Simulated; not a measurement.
# Electron bands of F-SiSi-F chair monolayer in an electric field

F-SiSi-F chair monolayer, with a = 3.922 Å in the plane. Calculated with the r²SCAN functional (a plane-wave cutoff of 500 eV and 18 × 18 × 1 k-points). The field stands at right angles to the layer. Each panel has its zero at its own valence-band top.

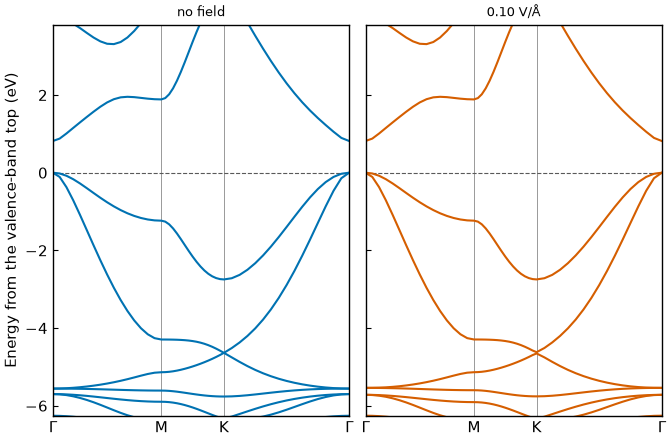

| field | gap on the path (eV) | smallest vertical gap (eV) | valence top | conduction bottom |
| --- | --- | --- | --- | --- |
| no field | 0.82 | 0.82 | Γ | Γ |
| 0.10 V/Å | 0.82 | 0.82 | Γ | Γ |

The gap on this path changes by less than 0.01 eV.

Measured cost of the runs behind these results (r2SCAN-D4, SiF, 4 atoms, k-mesh 18×18×1, cutoff 500 eV), all on 4 threads of Intel Xeon Platinum 8488C (Sapphire Rapids), shared host:

| run | wall time |
| --- | --- |
| SCF, bands and DOS | 25 s |
| SCF and bands (altered settings) | 10 s |
